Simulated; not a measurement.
## Nudged elastic band of GeH₄S₂

GeH₄S₂, computed with RKS B3LYP-D4/def2-SVP.

It belongs to a series of runs on one base structure; here: band between the two ends. Figures and captions count atoms from 1; the log counts them from 0 in places.

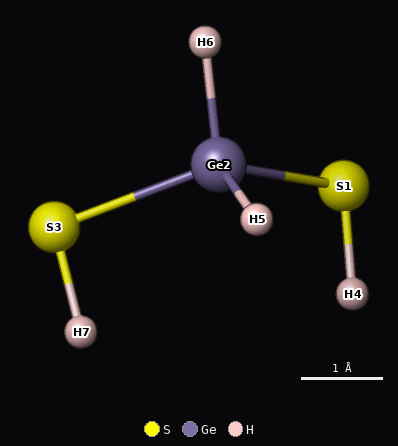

Fig. 1: The input geometry (ball-and-stick view, seen at a tilt; atoms are numbered from 1 in the order of the input). Sticks mark near contacts.

### The input
```yaml
crystal:
  periodic: [false, false, false]
  atoms:
    - { symbol: S, position_ang: [-2.019033, -0.08787, -0.187638] }
    - { symbol: Ge, position_ang: [0.075693, 0.587523, 0.263239] }
    - { symbol: S, position_ang: [1.441237, -1.044111, 0.985163] }
    - { symbol: H, position_ang: [-1.678527, -0.746173, -1.320202] }
    - { symbol: H, position_ang: [0.688298, 1.248734, -0.987308] }
    - { symbol: H, position_ang: [-0.061205, 1.5603, 1.443769] }
    - { symbol: H, position_ang: [1.614737, -1.586404, -0.242724] }
basis:
  gaussian: { orbitals: def2-SVP }
hamiltonian:
  xc: b3lyp
  dispersion: d4
neb:
  order_check: false
  images: 8
  f_tol: 0.05
  max_iterations: 51
  climbing: false
  final_atoms:
    - { symbol: S, position_ang: [-1.80304961, -0.61432096, -0.81397047] }
    - { symbol: Ge, position_ang: [0.0861713, 0.28484925, 0.00013525] }
    - { symbol: S, position_ang: [1.28465818, -1.44093584, 0.79101858] }
    - { symbol: H, position_ang: [-2.58556401, 0.39326637, -0.36124481] }
    - { symbol: H, position_ang: [0.9246659, 0.98167086, -1.09154305] }
    - { symbol: H, position_ang: [-0.30445303, 1.28493887, 1.10784443] }
    - { symbol: H, position_ang: [2.45877127, -0.95746955, 0.32205907] }
  initial_path:
    images:
      - { positions_ang: [[-2.019033, -0.08787, -0.187638], [0.075693, 0.587523, 0.263239], [1.441237, -1.044111, 0.985163], [-1.678527, -0.746173, -1.320202], [0.688298, 1.248734, -0.987308], [-0.061205, 1.5603, 1.443769], [1.614737, -1.586404, -0.242724]] }
      - { positions_ang: [[-2.03206989, -0.14470644, -0.16018805], [0.05933353, 0.51601511, 0.23071208], [1.38226771, -1.15164533, 0.90408013], [-1.77899127, -0.55476777, -1.3326475], [0.64910997, 1.15987549, -1.04394681], [-0.01373981, 1.51283564, 1.39708879], [1.79528975, -1.4056077, -0.04079965]] }
      - { positions_ang: [[-2.04510678, -0.20154289, -0.13273809], [0.04297406, 0.44450722, 0.19818516], [1.32329841, -1.25917965, 0.82299726], [-1.87945554, -0.36336254, -1.34509301], [0.60992194, 1.07101698, -1.10058561], [0.03372539, 1.46537128, 1.35040859], [1.97584251, -1.22481139, 0.16112471]] }
      - { positions_ang: [[-2.05814366, -0.25837933, -0.10528814], [0.02661459, 0.37299932, 0.16565824], [1.26432912, -1.36671398, 0.74191439], [-1.9799198, -0.1719573, -1.35753851], [0.57073391, 0.98215846, -1.15722442], [0.08119058, 1.41790692, 1.30372838], [2.15639526, -1.04401509, 0.36304906]] }
      - { positions_ang: [[-2.07118055, -0.31521577, -0.07783819], [0.01025513, 0.30149143, 0.13313132], [1.20535982, -1.47424831, 0.66083152], [-2.08038407, 0.01944793, -1.36998402], [0.53154588, 0.89329995, -1.21386322], [0.12865578, 1.37044256, 1.25704818], [2.33694802, -0.86321879, 0.56497341]] }
      - { positions_ang: [[-2.0471824, -0.37371033, -0.14743069], [0.01141938, 0.26786101, 0.10389757], [1.18796217, -1.51833996, 0.63925991], [-2.18116596, 0.1460523, -1.26343322], [0.55780898, 0.86362627, -1.22544489], [0.10162822, 1.33984688, 1.21972322], [2.43072961, -0.79333718, 0.62772709]] }
      - { positions_ang: [[-1.9861492, -0.43386298, -0.31406563], [0.03010736, 0.27210807, 0.07795699], [1.21213617, -1.49898893, 0.67719958], [-2.28226547, 0.20785582, -1.03788611], [0.64952321, 0.89313742, -1.19196943], [0.00010791, 1.32611988, 1.19175352], [2.43774002, -0.83437028, 0.55131008]] }
      - { positions_ang: [[-1.925116, -0.49401564, -0.48070058], [0.04879534, 0.27635513, 0.05201641], [1.23631017, -1.4796379, 0.71513924], [-2.38336498, 0.26965934, -0.81233901], [0.74123744, 0.92264857, -1.15849397], [-0.1014124, 1.31239287, 1.16378382], [2.44475044, -0.87540337, 0.47489308]] }
      - { positions_ang: [[-1.86408281, -0.5541683, -0.64733552], [0.06748332, 0.28060219, 0.02607583], [1.26048418, -1.46028687, 0.75307891], [-2.4844645, 0.33146286, -0.58679191], [0.83295167, 0.95215971, -1.12501851], [-0.20293271, 1.29866587, 1.13581413], [2.45176086, -0.91643646, 0.39847608]] }
      - { positions_ang: [[-1.80304961, -0.61432096, -0.81397047], [0.0861713, 0.28484925, 0.00013525], [1.28465818, -1.44093584, 0.79101858], [-2.58556401, 0.39326637, -0.36124481], [0.9246659, 0.98167086, -1.09154305], [-0.30445303, 1.28493887, 1.10784443], [2.45877127, -0.95746955, 0.32205907]] }
```

Run on 1 thread of Arm Neoverse V1, 24 GiB of memory available, shared host.

Run as:
```bash
dft run input.yaml --threads 1 --pin off --max-ram 2048MiB --backend cpu --events-out ev --progress --plain --runs-dir out
```

### What the program printed
```
Engine: dft, aarch64-unknown-linux-gnu
Functional definition: B3LYP
  parameter a0 = 0.2
  parameter ax = 0.72
  parameter ac = 0.81
  exchange = (1 - a0 - ax)*slater_x + ax*b88_x + a0*exact_x
  correlation = (1 - ac)*vwn_rpa_c + ac*lyp_c
900 factors; integrals over basis functions are off by at most 2.9e-4 eV
mean field evaluation 1: about -78242.7869 eV, gradient 2.2e1 eV
mean field evaluation 2: about -78242.5922 eV, gradient 2.5e1 eV
mean field evaluation 4: about -78243.6859 eV, gradient 5.2e-1 eV
mean field evaluation 8: about -78243.6947 eV, gradient 1.3e-2 eV
mean field -78243.69466864 eV, -2875.4027435913 hartree, gradient 4.8e-5 eV, S^2 0.000000; 0 other end points of the search recorded, 0 dependent functions left out
the calculation of the forces begins
reference -78243.69489771 eV, -2875.4027520097 hartree; 34, 34 occupied and 54, 54 virtual orbitals, 900 factors
900 factors; integrals over basis functions are off by at most 3.0e-4 eV
mean field evaluation 16: about -78243.6005 eV, gradient 2.9e0 eV
mean field -78243.63407858 eV, -2875.4005169478 hartree, gradient 3.8e-5 eV, S^2 0.000000; 0 other end points of the search recorded, 0 dependent functions left out
[... from here on the field's lines of each further geometry are left out, up to the last ...]
NEB iter   1: max|band force component| = 2.678e1 eV/Å  barrier→ = 5.6056 eV  barrier← = 5.5484 eV  Δτ_max = 0.1948 Å  (238 SCF iters)
NEB iter   2: max|band force component| = 6.647e0 eV/Å  barrier→ = 0.7942 eV  barrier← = 0.7370 eV  Δτ_max = 0.2000 Å  (225 SCF iters)
NEB iter   3: max|band force component| = 3.433e0 eV/Å  barrier→ = 0.3545 eV  barrier← = 0.2973 eV  Δτ_max = 0.2000 Å  (219 SCF iters)
NEB iter   4: max|band force component| = 8.470e-1 eV/Å  barrier→ = 0.1557 eV  barrier← = 0.0985 eV  Δτ_max = 0.1670 Å  (218 SCF iters)
NEB iter   5: max|band force component| = 4.532e-1 eV/Å  barrier→ = 0.1041 eV  barrier← = 0.0468 eV  Δτ_max = 0.0404 Å  (208 SCF iters)
NEB iter   6: max|band force component| = 2.623e-1 eV/Å  barrier→ = 0.0998 eV  barrier← = 0.0425 eV  Δτ_max = 0.1012 Å  (197 SCF iters)
NEB iter   7: max|band force component| = 1.115e-1 eV/Å  barrier→ = 0.0969 eV  barrier← = 0.0396 eV  Δτ_max = 0.1570 Å  (205 SCF iters)
NEB iter   8: max|band force component| = 1.252e-1 eV/Å  barrier→ = 0.0916 eV  barrier← = 0.0344 eV  Δτ_max = 0.0793 Å  (215 SCF iters)
NEB iter   9: max|band force component| = 9.994e-2 eV/Å  barrier→ = 0.0884 eV  barrier← = 0.0311 eV  Δτ_max = 0.0790 Å  (207 SCF iters)
the calculation of the forces begins
reference -78243.60930573 eV, -2875.3996065624 hartree; 34, 34 occupied and 54, 54 virtual orbitals, 901 factors
901 factors; integrals over basis functions are off by at most 3.5e-4 eV
mean field evaluation 704: about -78243.6038 eV, gradient 3.0e-4 eV
mean field -78243.60376161 eV, -2875.3994028196 hartree, gradient 7.5e-6 eV, S^2 0.000000; 1 other end points of the search recorded, 0 dependent functions left out
the calculation of the forces begins
reference -78243.60399385 eV, -2875.3994113543 hartree; 34, 34 occupied and 54, 54 virtual orbitals, 901 factors
NEB iter  10: max|band force component| = 2.825e-2 eV/Å  barrier→ = 0.0860 eV  barrier← = 0.0288 eV  Δτ_max = 0.0000 Å  (400 SCF iters)
```

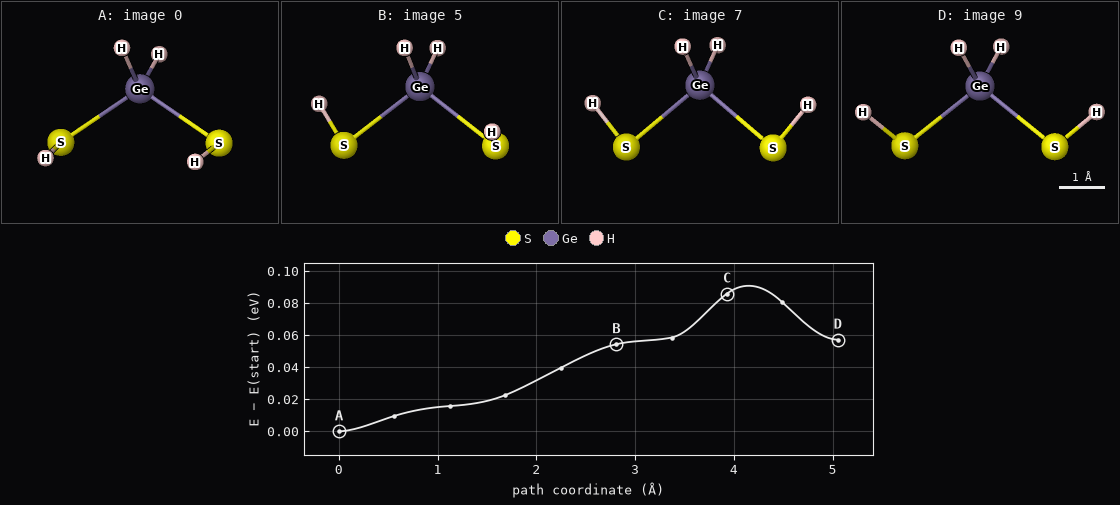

Fig. 2: Images of the last band (counted from 0; ball-and-stick, seen at a tilt) above the energy along the path; the line is a cubic interpolation that uses the forces. The highest image is number 7, 0.086 eV above the start and 0.029 eV above the end; the end lies 0.057 eV above the start. The path is 5.05 Å long. The band converged in 10 iterations.

```
Total energy: -78243.88396564 eV, -2875.4097001279 hartree
Atom 0 at    -1.938841    -0.658221    -0.366953 Å, force    -0.017183    -0.010143     0.019815 eV/Å
Atom 1 at     0.086522     0.247541    -0.028265 Å, force    -0.018967     0.012131    -0.010633 eV/Å
Atom 2 at     1.342173    -1.542308     0.480105 Å, force     0.020704     0.023134    -0.011739 eV/Å
Atom 3 at    -2.473775     0.483596    -0.862245 Å, force     0.025296    -0.006272    -0.015446 eV/Å
Atom 4 at     0.582096     0.948509    -1.312716 Å, force    -0.006549     0.001699    -0.000484 eV/Å
Atom 5 at     0.068688     1.249371     1.147402 Å, force     0.025470    -0.007040     0.008648 eV/Å
Atom 6 at     2.394337    -0.796489     0.896972 Å, force    -0.028771    -0.013508     0.009838 eV/Å
Dipole moment:     0.134337     0.467542    -0.022920 e Å
this run last wrote the band of iteration 10 to [file]
```

### The last band as extended XYZ (Å, eV, eV/Å)
```
7
Properties=species:S:1:pos:R:3:forces:R:3 image=0 energy=-78243.96971
S    -2.0190   -0.0879   -0.1876   -0.0007  -0.0010   0.0022
Ge    0.0757    0.5875    0.2632    0.0011  -0.0009  -0.0008
S     1.4412   -1.0441    0.9852   -0.0005   0.0016   0.0022
H    -1.6785   -0.7462   -1.3202    0.0017   0.0016  -0.0015
H     0.6883    1.2487   -0.9873   -0.0007   0.0001  -0.0013
H    -0.0612    1.5603    1.4438   -0.0001  -0.0003   0.0005
H     1.6147   -1.5864   -0.2427   -0.0007  -0.0011  -0.0013
7
Properties=species:S:1:pos:R:3:forces:R:3 image=1 energy=-78243.96005
S    -2.0841    0.0668   -0.2414   -0.0114   0.0169   0.0211
Ge    0.0496    0.5604    0.2511    0.0113  -0.0151  -0.0135
S     1.2294   -1.2347    0.9237    0.0139   0.0086  -0.0022
H    -1.7730   -0.8379   -1.1975    0.0171  -0.0126  -0.0161
H     0.7812    1.1658   -0.9635    0.0001   0.0062   0.0021
H    -0.0534    1.5496    1.4228   -0.0057  -0.0025   0.0017
H     1.9113   -1.3380   -0.2410   -0.0252  -0.0015   0.0068
7
Properties=species:S:1:pos:R:3:forces:R:3 image=2 energy=-78243.95388
S    -2.1220    0.1188   -0.2241   -0.0068  -0.0067  -0.0089
Ge    0.0369    0.5236    0.2089   -0.0137  -0.0062   0.0133
S     1.0520   -1.4211    0.7184    0.0123   0.0279  -0.0140
H    -1.8607   -0.8081   -1.1757   -0.0031   0.0058   0.0034
H     0.7763    1.1405   -0.9967    0.0069  -0.0041   0.0005
H     0.0071    1.4948    1.4033    0.0069  -0.0024  -0.0013
H     2.1715   -1.1164    0.0202   -0.0025  -0.0144   0.0070
7
Properties=species:S:1:pos:R:3:forces:R:3 image=3 energy=-78243.94706
S    -2.1413    0.0477   -0.1289    0.0091   0.0011  -0.0158
Ge    0.0374    0.4681    0.1553   -0.0072  -0.0024   0.0158
S     1.0592   -1.4971    0.5566    0.0202   0.0253  -0.0003
H    -1.9618   -0.6283   -1.2882   -0.0054  -0.0096   0.0069
H     0.6544    1.1251   -1.0975    0.0086   0.0012   0.0029
H     0.1048    1.4131    1.3698    0.0003   0.0010   0.0017
H     2.3085   -0.9965    0.3872   -0.0255  -0.0166  -0.0112
7
Properties=species:S:1:pos:R:3:forces:R:3 image=4 energy=-78243.92996
S    -2.1337   -0.0780   -0.0536   -0.0026   0.0101   0.0033
Ge    0.0482    0.4003    0.0988    0.0065   0.0070   0.0030
S     1.1591   -1.5256    0.4514   -0.0141  -0.0041   0.0028
H    -2.0785   -0.3710   -1.3733    0.0088  -0.0177  -0.0027
H     0.5144    1.0812   -1.2052    0.0051   0.0022   0.0086
H     0.2156    1.3365    1.3105   -0.0075   0.0022   0.0012
H     2.3360   -0.9114    0.7257    0.0037   0.0004  -0.0161
7
Properties=species:S:1:pos:R:3:forces:R:3 image=5 energy=-78243.91533
S    -2.0892   -0.2903   -0.0301    0.0013   0.0140  -0.0186
Ge    0.0655    0.3305    0.0433   -0.0048  -0.0022   0.0097
S     1.2856   -1.5262    0.3916   -0.0052   0.0053  -0.0019
H    -2.2069   -0.0274   -1.3520   -0.0029  -0.0149   0.0074
H     0.4082    1.0093   -1.2988   -0.0012  -0.0003   0.0031
H     0.2890    1.2929    1.2257    0.0051   0.0004   0.0028
H     2.3090   -0.8569    0.9746    0.0076  -0.0023  -0.0026
7
Properties=species:S:1:pos:R:3:forces:R:3 image=6 energy=-78243.91112
S    -1.9959   -0.5389   -0.1490   -0.0139  -0.0085   0.0156
Ge    0.0908    0.2779   -0.0207   -0.0204   0.0159  -0.0121
S     1.3823   -1.5189    0.3570    0.0108   0.0193  -0.0051
H    -2.3732    0.3095   -1.1345    0.0216  -0.0044   0.0005
H     0.4104    0.9756   -1.3600    0.0110  -0.0046   0.0058
H     0.2663    1.2603    1.1568    0.0095  -0.0084  -0.0032
H     2.2805   -0.8335    1.1046   -0.0186  -0.0093  -0.0015
7
Properties=species:S:1:pos:R:3:forces:R:3 image=7 energy=-78243.88373
S    -1.9388   -0.6582   -0.3670   -0.0172  -0.0101   0.0198
Ge    0.0865    0.2475   -0.0283   -0.0190   0.0121  -0.0106
S     1.3422   -1.5423    0.4801    0.0207   0.0231  -0.0117
H    -2.4738    0.4836   -0.8622    0.0253  -0.0063  -0.0154
H     0.5821    0.9485   -1.3127   -0.0065   0.0017  -0.0005
H     0.0687    1.2494    1.1474    0.0255  -0.0070   0.0086
H     2.3943   -0.7965    0.8970   -0.0288  -0.0135   0.0098
7
Properties=species:S:1:pos:R:3:forces:R:3 image=8 energy=-78243.88910
S    -1.8730   -0.6790   -0.5991   -0.0051   0.0047  -0.0256
Ge    0.0807    0.2547   -0.0114    0.0053  -0.0067  -0.0016
S     1.2974   -1.5190    0.6307   -0.0061   0.0109   0.0234
H    -2.5401    0.5001   -0.6085    0.0046  -0.0106   0.0270
H     0.7613    0.9620   -1.2035    0.0225  -0.0022   0.0027
H    -0.1351    1.2549    1.1450   -0.0186   0.0087   0.0004
H     2.4700   -0.8417    0.6010   -0.0026  -0.0048  -0.0264
7
Properties=species:S:1:pos:R:3:forces:R:3 image=9 energy=-78243.91249
S    -1.8031   -0.6143   -0.8140    0.0019   0.0005  -0.0012
Ge    0.0862    0.2848    0.0001    0.0019   0.0030  -0.0013
S     1.2847   -1.4409    0.7910   -0.0017   0.0018   0.0007
H    -2.5856    0.3933   -0.3612   -0.0002  -0.0010   0.0011
H     0.9247    0.9817   -1.0915   -0.0012  -0.0023   0.0004
H    -0.3045    1.2849    1.1078   -0.0007  -0.0007   0.0012
H     2.4588   -0.9575    0.3221    0.0000  -0.0011  -0.0010
```

### Results in brief

- outcome: converged
- highest image above the start: 0.086 eV
- highest image above the end: 0.029 eV
- wall time: 5.4 min
- peak memory: 0.19 GiB

### Notes

Whether the highest image is a saddle point, and of what order, was not checked.
